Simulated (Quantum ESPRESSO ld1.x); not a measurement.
# The series with 36 electrons, Kr to Fm⁶⁴⁺

What does a rising nuclear charge do to the levels of a fixed set of electrons? The series is run ion by ion, all in [Kr].

Method: Dirac Kohn-Sham, relativistic LDA (MacDonald-Vosko exchange, VWN5 correlation), spin-unpolarised, spherical densities, point nucleus. Code: Quantum ESPRESSO ld1.x 7.5.

## Step 1: What is computed

```
electrons     : 36
ions          : Kr, Ru⁸⁺, Te¹⁶⁺, Nd²⁴⁺, Er³²⁺, Os⁴⁰⁺, Po⁴⁸⁺, U⁵⁶⁺, Fm⁶⁴⁺
configuration : [Kr]
```

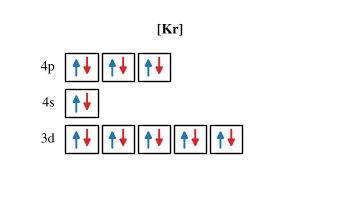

The shells outside the core, filled by Hund's rule for the drawing.

## Step 2: Kr

The input, ld1.in:

```fortran
 &input
    zed=36.0,
    iswitch=1,
    rel=2,
    dft='RXC-VWN',
    config='[Kr]',
    rel_dist='average',
    verbosity='high',
    lsmall=.true.,
    prefix='ld1',
    max_out_wfc=37,
    file_charge='ld1.rho',
 /
```

Launch:

```
OMP_NUM_THREADS=1 ld1.x < ld1.in > ld1.out
```

Output:

```text
     Program LD1 v.7.5 starts

     --------------------------- All-electron run ----------------------------

     dirac relativistic calculation

     atomic number is 36.00
     dft =RXC-VWN   lsd =0 sic =0 latt =0  beta=0.20 tr2=1.0E-14
     Exchange-correlation= RXC-VWN
                           (   3   2   0   0   0   0   0)
     mesh =2025 r(mesh) = 100.33164 a.u. xmin = -8.00 dx = 0.00800
     1 Ry =  13.60569312 eV, c = 137.03599908

     n l j   nl                  e(Ry)          e(Ha)          e(eV)
     Spin orbit split results
     1 0 0.5 1S 1( 2.00)   -1034.912817835    -517.456408918 -14080.7062085
     2 0 0.5 2S 1( 2.00)    -136.419274446     -68.209637223  -1856.0787842
     2 1 0.5 2P 1( 2.00)    -123.506374860     -61.753187430  -1680.3898351
     2 1 1.5 2P 1( 4.00)    -119.579424684     -59.789712342  -1626.9609561
     3 0 0.5 3S 1( 2.00)     -19.278637272      -9.639318636   -262.2992226
     3 1 0.5 3P 1( 2.00)     -14.694638792      -7.347319396   -199.9307460
     3 1 1.5 3P 1( 4.00)     -14.115153734      -7.057576867   -192.0464501
     4 0 0.5 4S 1( 2.00)      -1.702746796      -0.851373398    -23.1670504
     4 1 0.5 4P 1( 2.00)      -0.722649045      -0.361324523     -9.8321411
     4 1 1.5 4P 1( 4.00)      -0.674845516      -0.337422758     -9.1817410
     3 2 1.5 3D 1( 4.00)      -6.064279495      -3.032139748    -82.5087258
     3 2 2.5 3D 1( 6.00)      -5.968562876      -2.984281438    -81.2064349
     Averaged results
     1 0     1S 1( 2.00)   -1034.912817835    -517.456408918 -14080.7062085
     2 0     2S 1( 2.00)    -136.419274446     -68.209637223  -1856.0787842
     2 1     2P 1( 6.00)    -120.888408076     -60.444204038  -1644.7705824
     3 0     3S 1( 2.00)     -19.278637272      -9.639318636   -262.2992226
     3 1     3P 1( 6.00)     -14.308315420      -7.154157710   -194.6745487
     4 0     4S 1( 2.00)      -1.702746796      -0.851373398    -23.1670504
     4 1     4P 1( 6.00)      -0.690780026      -0.345390013     -9.3985410
     3 2     3D 1(10.00)      -6.006849524      -3.003424762    -81.7273513

     final scf error:  4.4E-15 reached in  32 iterations

     Etot =   -5568.398466 Ry,   -2784.199233 Ha,  -75761.920711 eV

     Ekin =    5705.139718 Ry,    2852.569859 Ha,   77622.380228 eV
     Encl =  -13456.659648 Ry,   -6728.329824 Ha, -183087.181634 eV
     Eh   =    2363.464830 Ry,    1181.732415 Ha,   32156.577188 eV
     Exc  =    -180.343366 Ry,     -90.171683 Ha,   -2453.696493 eV

     normalization and overlap integrals

     s(1S/1S) =  1.000000  <r> =   0.0416  <r2> =    0.0023  r(max) =   0.0271
     LC norm =  0.98304228 + SC norm =  0.01695772 =  1.00000000
     s(1S/2S) =  0.000000
     s(1S/3S) = -0.000000
     s(1S/4S) =  0.000000
     s(2S/2S) =  1.000000  <r> =   0.1838  <r2> =    0.0399  r(max) =   0.1551
     LC norm =  0.99662642 + SC norm =  0.00337358 =  1.00000000
     s(2S/3S) =  0.000000
     s(2S/4S) = -0.000000
     s(2P/2P) =  1.000000  <r> =   0.1576  <r2> =    0.0305  r(max) =   0.1211
     LC norm =  0.99662371 + SC norm =  0.00337629 =  1.00000000
     s(2P/3P) =  0.000000
     s(2P/4P) = -0.000000
     s(2P/2P) =  1.000000  <r> =   0.1616  <r2> =    0.0319  r(max) =   0.1250
     LC norm =  0.99670688 + SC norm =  0.00329312 =  1.00000000
     s(2P/3P) =  0.000000
     s(2P/4P) = -0.000000
     s(3S/3S) =  1.000000  <r> =   0.5320  <r2> =    0.3256  r(max) =   0.4679
     LC norm =  0.99917354 + SC norm =  0.00082646 =  1.00000000
     s(3S/4S) =  0.000000
     s(3P/3P) =  1.000000  <r> =   0.5346  <r2> =    0.3349  r(max) =   0.4568
     LC norm =  0.99922307 + SC norm =  0.00077693 =  1.00000000
     s(3P/4P) =  0.000000
     s(3P/3P) =  1.000000  <r> =   0.5452  <r2> =    0.3481  r(max) =   0.4679
     LC norm =  0.99924595 + SC norm =  0.00075405 =  1.00000000
     s(3P/4P) =  0.000000
     s(4S/4S) =  1.000000  <r> =   1.5700  <r2> =    2.8308  r(max) =   1.3344
     LC norm =  0.99986729 + SC norm =  0.00013271 =  1.00000000
     s(4P/4P) =  1.000000  <r> =   1.9119  <r2> =    4.3085  r(max) =   1.5288
     LC norm =  0.99990855 + SC norm =  0.00009145 =  1.00000000
     s(4P/4P) =  1.000000  <r> =   1.9614  <r2> =    4.5391  r(max) =   1.5535
     LC norm =  0.99991277 + SC norm =  0.00008723 =  1.00000000
     s(3D/3D) =  1.000000  <r> =   0.5541  <r2> =    0.3787  r(max) =   0.4084
     LC norm =  0.99936383 + SC norm =  0.00063617 =  1.00000000
     s(3D/3D) =  1.000000  <r> =   0.5580  <r2> =    0.3840  r(max) =   0.4117
     LC norm =  0.99937037 + SC norm =  0.00062963 =  1.00000000

     LC charge = 35.92606961 + SC charge =  0.07393039 = 36.00000000

     ------------------------ End of All-electron run ------------------------
```

Wall time 0.83 s (1 thread of Intel Xeon at 2.60GHz, shared host); peak memory 0.11 GiB.

4p3/2 is the highest filled level (-9.182 eV).

Sizes of the orbitals, from the radial functions (bohr):

```csv
level,occupation,energy (eV),<r>,outermost maximum (interpolated),90 % within,nodes
3s1/2,2,-262.30,0.5320,0.468,0.792,2
3p1/2,2,-199.93,0.5346,0.458,0.816,1
3p3/2,4,-192.05,0.5452,0.467,0.832,1
3d3/2,4,-82.509,0.5541,0.409,0.909,0
3d5/2,6,-81.206,0.5580,0.411,0.915,0
4s1/2,2,-23.167,1.570,1.34,2.34,3
4p1/2,2,-9.832,1.912,1.52,2.96,2
4p3/2,4,-9.182,1.961,1.56,3.04,2
```

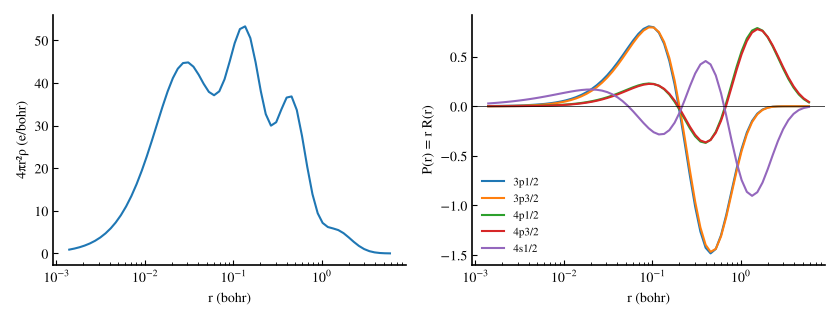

Radial density (left) and radial functions of outer levels (right).

## Step 3: Ru⁸⁺

Changes to ld1.in since step 2:

```diff
@@ -1,3 +1,3 @@
  &input
-    zed=36.0,
+    zed=44.0,
     iswitch=1,
@@ -5,3 +5,3 @@
     dft='RXC-VWN',
-    config='[Kr]',
+    config='[Kr] 5s0 4d0',
     rel_dist='average',
```

Launch:

```
OMP_NUM_THREADS=1 ld1.x < ld1.in > ld1.out
```

Output:

```text
     Program LD1 v.7.5 starts

     --------------------------- All-electron run ----------------------------

     dirac relativistic calculation

     atomic number is 44.00
     dft =RXC-VWN   lsd =0 sic =0 latt =0  beta=0.20 tr2=1.0E-14
     Exchange-correlation= RXC-VWN
                           (   3   2   0   0   0   0   0)
     mesh =2049 r(mesh) =  99.46545 a.u. xmin = -8.00 dx = 0.00800
     1 Ry =  13.60569312 eV, c = 137.03599908

     n l j   nl                  e(Ry)          e(Ha)          e(eV)
     Spin orbit split results
     1 0 0.5 1S 1( 2.00)   -1612.778692726    -806.389346363 -21942.9719685
     2 0 0.5 2S 1( 2.00)    -240.888335728    -120.444167864  -3277.4527728
     2 1 0.5 2P 1( 2.00)    -223.687329979    -111.843664990  -3043.4211672
     2 1 1.5 2P 1( 4.00)    -214.147585907    -107.073792954  -2913.6263369
     3 0 0.5 3S 1( 2.00)     -50.555061252     -25.277530626   -687.8366492
     3 1 0.5 3P 1( 2.00)     -43.842003086     -21.921001543   -596.5008399
     3 1 1.5 3P 1( 4.00)     -42.211709542     -21.105854771   -574.3195662
     4 0 0.5 4S 1( 2.00)     -14.800228354      -7.400114177   -201.3673651
     4 1 0.5 4P 1( 2.00)     -12.644968796      -6.322484398   -172.0435650
     4 1 1.5 4P 1( 4.00)     -12.339786773      -6.169893387   -167.8913520
     3 2 1.5 3D 1( 4.00)     -30.256976556     -15.128488278   -411.6671379
     3 2 2.5 3D 1( 6.00)     -29.936341686     -14.968170843   -407.3046782
     5 0 0.5 5S 1( 0.00)      -6.524786802      -3.262393401    -88.7742469
     4 2 1.5 4D 1( 0.00)      -8.869302819      -4.434651409   -120.6730124
     4 2 2.5 4D 1( 0.00)      -8.821298808      -4.410649404   -120.0198845
     Averaged results
     1 0     1S 1( 2.00)   -1612.778692726    -806.389346363 -21942.9719685
     2 0     2S 1( 2.00)    -240.888335728    -120.444167864  -3277.4527728
     2 1     2P 1( 6.00)    -217.327500598    -108.663750299  -2956.8912803
     3 0     3S 1( 2.00)     -50.555061252     -25.277530626   -687.8366492
     3 1     3P 1( 6.00)     -42.755140723     -21.377570362   -581.7133241
     4 0     4S 1( 2.00)     -14.800228354      -7.400114177   -201.3673651
     4 1     4P 1( 6.00)     -12.441514114      -6.220757057   -169.2754230
     3 2     3D 1(10.00)     -30.064595634     -15.032297817   -409.0496621
     5 0     5S 1( 0.00)      -6.524786802      -3.262393401    -88.7742469
     4 2     4D 1( 0.00)      -8.840500412      -4.420250206   -120.2811357

     final scf error:  7.6E-15 reached in  17 iterations

     Etot =   -9010.641469 Ry,   -4505.320735 Ha, -122596.022671 eV

     Ekin =    9354.792459 Ry,    4677.396230 Ha,  127278.435430 eV
     Encl =  -21435.498429 Ry,  -10717.749215 Ha, -291644.813564 eV
     Eh   =    3307.874120 Ry,    1653.937060 Ha,   45005.920172 eV
     Exc  =    -237.809620 Ry,    -118.904810 Ha,   -3235.564709 eV

     normalization and overlap integrals

     s(1S/1S) =  1.000000  <r> =   0.0336  <r2> =    0.0015  r(max) =   0.0218
     LC norm =  0.97432963 + SC norm =  0.02567037 =  1.00000000
     s(1S/2S) =  0.000000
     s(1S/3S) = -0.000000
     s(1S/4S) =  0.000000
     s(1S/5S) =  0.000000
     s(2S/2S) =  1.000000  <r> =   0.1457  <r2> =    0.0251  r(max) =   0.1229
     LC norm =  0.99468341 + SC norm =  0.00531659 =  1.00000000
     s(2S/3S) =  0.000000
     s(2S/4S) =  0.000000
     s(2S/5S) =  0.000000
     s(2P/2P) =  1.000000  <r> =   0.1239  <r2> =    0.0188  r(max) =   0.0959
     LC norm =  0.99466670 + SC norm =  0.00533330 =  1.00000000
     s(2P/3P) =  0.000000
     s(2P/4P) =  0.000000
     s(2P/2P) =  1.000000  <r> =   0.1286  <r2> =    0.0202  r(max) =   0.0998
     LC norm =  0.99485585 + SC norm =  0.00514415 =  1.00000000
     s(2P/3P) =  0.000000
     s(2P/4P) = -0.000000
     s(3S/3S) =  1.000000  <r> =   0.4031  <r2> =    0.1861  r(max) =   0.3620
     LC norm =  0.99854323 + SC norm =  0.00145677 =  1.00000000
     s(3S/4S) =  0.000000
     s(3S/5S) =  0.000000
     s(3P/3P) =  1.000000  <r> =   0.3956  <r2> =    0.1821  r(max) =   0.3478
     LC norm =  0.99859330 + SC norm =  0.00140670 =  1.00000000
     s(3P/4P) =  0.000000
     s(3P/3P) =  1.000000  <r> =   0.4062  <r2> =    0.1918  r(max) =   0.3591
     LC norm =  0.99864495 + SC norm =  0.00135505 =  1.00000000
     s(3P/4P) =  0.000000
     s(4S/4S) =  1.000000  <r> =   0.9657  <r2> =    1.0495  r(max) =   0.8939
     LC norm =  0.99960369 + SC norm =  0.00039631 =  1.00000000
     s(4S/5S) =  0.000000
     s(4P/4P) =  1.000000  <r> =   1.0167  <r2> =    1.1702  r(max) =   0.9304
     LC norm =  0.99964247 + SC norm =  0.00035753 =  1.00000000
     s(4P/4P) =  1.000000  <r> =   1.0382  <r2> =    1.2195  r(max) =   0.9530
     LC norm =  0.99965357 + SC norm =  0.00034643 =  1.00000000
     s(3D/3D) =  1.000000  <r> =   0.3805  <r2> =    0.1733  r(max) =   0.2987
     LC norm =  0.99875383 + SC norm =  0.00124617 =  1.00000000
     s(3D/4D) =  0.000000
     s(3D/3D) =  1.000000  <r> =   0.3839  <r2> =    0.1763  r(max) =   0.3011
     LC norm =  0.99876878 + SC norm =  0.00123122 =  1.00000000
     s(3D/4D) = -0.000000
     s(5S/5S) =  1.000000  <r> =   1.9363  <r2> =    4.1813  r(max) =   1.8961
     LC norm =  0.99985226 + SC norm =  0.00014774 =  1.00000000
     s(4D/4D) =  1.000000  <r> =   1.1748  <r2> =    1.5806  r(max) =   1.0490
     LC norm =  0.99973196 + SC norm =  0.00026804 =  1.00000000
     s(4D/4D) =  1.000000  <r> =   1.1815  <r2> =    1.5981  r(max) =   1.0574
     LC norm =  0.99973426 + SC norm =  0.00026574 =  1.00000000

     LC charge = 35.88037035 + SC charge =  0.11962965 = 36.00000000

     ------------------------ End of All-electron run ------------------------
```

Wall time 0.65 s (1 thread of Intel Xeon at 2.60GHz, shared host); peak memory 0.11 GiB.

The top filled level is 4p3/2, -167.89 eV.

## Step 4: Te¹⁶⁺

Changes to ld1.in since step 3:

```diff
@@ -1,3 +1,3 @@
  &input
-    zed=44.0,
+    zed=52.0,
     iswitch=1,
```

Launch:

```
OMP_NUM_THREADS=1 ld1.x < ld1.in > ld1.out
```

Output:

```text
     Program LD1 v.7.5 starts

     --------------------------- All-electron run ----------------------------

     dirac relativistic calculation

     atomic number is 52.00
     dft =RXC-VWN   lsd =0 sic =0 latt =0  beta=0.20 tr2=1.0E-14
     Exchange-correlation= RXC-VWN
                           (   3   2   0   0   0   0   0)
     mesh =2071 r(mesh) = 100.35925 a.u. xmin = -8.00 dx = 0.00800
     1 Ry =  13.60569312 eV, c = 137.03599908

     n l j   nl                  e(Ry)          e(Ha)          e(eV)
     Spin orbit split results
     1 0 0.5 1S 1( 2.00)   -2338.605340988   -1169.302670494 -31818.3466053
     2 0 0.5 2S 1( 2.00)    -383.820441467    -191.910220734  -5222.1431409
     2 1 0.5 2P 1( 2.00)    -361.954352017    -180.977176009  -4924.6398381
     2 1 1.5 2P 1( 4.00)    -341.962842947    -170.981421473  -4652.6415006
     3 0 0.5 3S 1( 2.00)     -98.608496814     -49.304248407  -1341.6369470
     3 1 0.5 3P 1( 2.00)     -89.579259420     -44.789629710  -1218.7879139
     3 1 1.5 3P 1( 4.00)     -85.788606878     -42.894303439  -1167.2134586
     4 0 0.5 4S 1( 2.00)     -37.151344062     -18.575672031   -505.4697864
     4 1 0.5 4P 1( 2.00)     -33.791741387     -16.895870693   -459.7600634
     4 1 1.5 4P 1( 4.00)     -32.864880228     -16.432440114   -447.1494749
     3 2 1.5 3D 1( 4.00)     -69.845852879     -34.922926440   -950.3012402
     3 2 2.5 3D 1( 6.00)     -69.040805021     -34.520402510   -939.3480061
     5 0 0.5 5S 1( 0.00)     -19.064581935      -9.532290967   -259.3868513
     4 2 1.5 4D 1( 0.00)     -27.250401485     -13.625200742   -370.7606001
     4 2 2.5 4D 1( 0.00)     -27.071330803     -13.535665402   -368.3242193
     Averaged results
     1 0     1S 1( 2.00)   -2338.605340988   -1169.302670494 -31818.3466053
     2 0     2S 1( 2.00)    -383.820441467    -191.910220734  -5222.1431409
     2 1     2P 1( 6.00)    -348.626679303    -174.313339652  -4743.3076131
     3 0     3S 1( 2.00)     -98.608496814     -49.304248407  -1341.6369470
     3 1     3P 1( 6.00)     -87.052157726     -43.526078863  -1184.4049437
     4 0     4S 1( 2.00)     -37.151344062     -18.575672031   -505.4697864
     4 1     4P 1( 6.00)     -33.173833948     -16.586916974   -451.3530044
     3 2     3D 1(10.00)     -69.362824164     -34.681412082   -943.7292997
     5 0     5S 1( 0.00)     -19.064581935      -9.532290967   -259.3868513
     4 2     4D 1( 0.00)     -27.142959076     -13.571479538   -369.2987716

     final scf error:  4.2E-15 reached in  19 iterations

     Etot =  -13373.866710 Ry,   -6686.933355 Ha, -181960.726327 eV

     Ekin =   14116.596235 Ry,    7058.298118 Ha,  192066.076320 eV
     Encl =  -31433.315209 Ry,  -15716.657605 Ha, -427672.040575 eV
     Eh   =    4235.910339 Ry,    2117.955170 Ha,   57632.496174 eV
     Exc  =    -293.058076 Ry,    -146.529038 Ha,   -3987.258246 eV

     normalization and overlap integrals

     s(1S/1S) =  1.000000  <r> =   0.0279  <r2> =    0.0011  r(max) =   0.0180
     LC norm =  0.96363600 + SC norm =  0.03636400 =  1.00000000
     s(1S/2S) =  0.000000
     s(1S/3S) = -0.000000
     s(1S/4S) =  0.000000
     s(1S/5S) =  0.000000
     s(2S/2S) =  1.000000  <r> =   0.1197  <r2> =    0.0170  r(max) =   0.1015
     LC norm =  0.99223216 + SC norm =  0.00776784 =  1.00000000
     s(2S/3S) =  0.000000
     s(2S/4S) =  0.000000
     s(2S/5S) =  0.000000
     s(2P/2P) =  1.000000  <r> =   0.1010  <r2> =    0.0125  r(max) =   0.0786
     LC norm =  0.99220127 + SC norm =  0.00779873 =  1.00000000
     s(2P/3P) =  0.000000
     s(2P/4P) =  0.000000
     s(2P/2P) =  1.000000  <r> =   0.1065  <r2> =    0.0138  r(max) =   0.0831
     LC norm =  0.99257829 + SC norm =  0.00742171 =  1.00000000
     s(2P/3P) =  0.000000
     s(2P/4P) =  0.000000
     s(3S/3S) =  1.000000  <r> =   0.3209  <r2> =    0.1178  r(max) =   0.2919
     LC norm =  0.99768832 + SC norm =  0.00231168 =  1.00000000
     s(3S/4S) =  0.000000
     s(3S/5S) =  0.000000
     s(3P/3P) =  1.000000  <r> =   0.3106  <r2> =    0.1121  r(max) =   0.2782
     LC norm =  0.99773908 + SC norm =  0.00226092 =  1.00000000
     s(3P/4P) =  0.000000
     s(3P/3P) =  1.000000  <r> =   0.3218  <r2> =    0.1200  r(max) =   0.2896
     LC norm =  0.99784212 + SC norm =  0.00215788 =  1.00000000
     s(3P/4P) =  0.000000
     s(4S/4S) =  1.000000  <r> =   0.7074  <r2> =    0.5619  r(max) =   0.6762
     LC norm =  0.99921659 + SC norm =  0.00078341 =  1.00000000
     s(4S/5S) =  0.000000
     s(4P/4P) =  1.000000  <r> =   0.7223  <r2> =    0.5894  r(max) =   0.6871
     LC norm =  0.99925928 + SC norm =  0.00074072 =  1.00000000
     s(4P/4P) =  1.000000  <r> =   0.7413  <r2> =    0.6204  r(max) =   0.7038
     LC norm =  0.99928491 + SC norm =  0.00071509 =  1.00000000
     s(3D/3D) =  1.000000  <r> =   0.2913  <r2> =    0.1003  r(max) =   0.2352
     LC norm =  0.99795090 + SC norm =  0.00204910 =  1.00000000
     s(3D/4D) =  0.000000
     s(3D/3D) =  1.000000  <r> =   0.2948  <r2> =    0.1026  r(max) =   0.2371
     LC norm =  0.99798098 + SC norm =  0.00201902 =  1.00000000
     s(3D/4D) = -0.000000
     s(5S/5S) =  1.000000  <r> =   1.2973  <r2> =    1.8775  r(max) =   1.3031
     LC norm =  0.99964019 + SC norm =  0.00035981 =  1.00000000
     s(4D/4D) =  1.000000  <r> =   0.7703  <r2> =    0.6778  r(max) =   0.7209
     LC norm =  0.99937299 + SC norm =  0.00062701 =  1.00000000
     s(4D/4D) =  1.000000  <r> =   0.7759  <r2> =    0.6873  r(max) =   0.7267
     LC norm =  0.99937923 + SC norm =  0.00062077 =  1.00000000

     LC charge = 35.82245618 + SC charge =  0.17754382 = 36.00000000

     ------------------------ End of All-electron run ------------------------
```

It took 0.91 s on 1 thread of Intel Xeon at 2.60GHz, shared host; peak memory 0.11 GiB.

Highest occupied level: 4p3/2 at -447.15 eV.

(Part 1 of 3 ends here.)
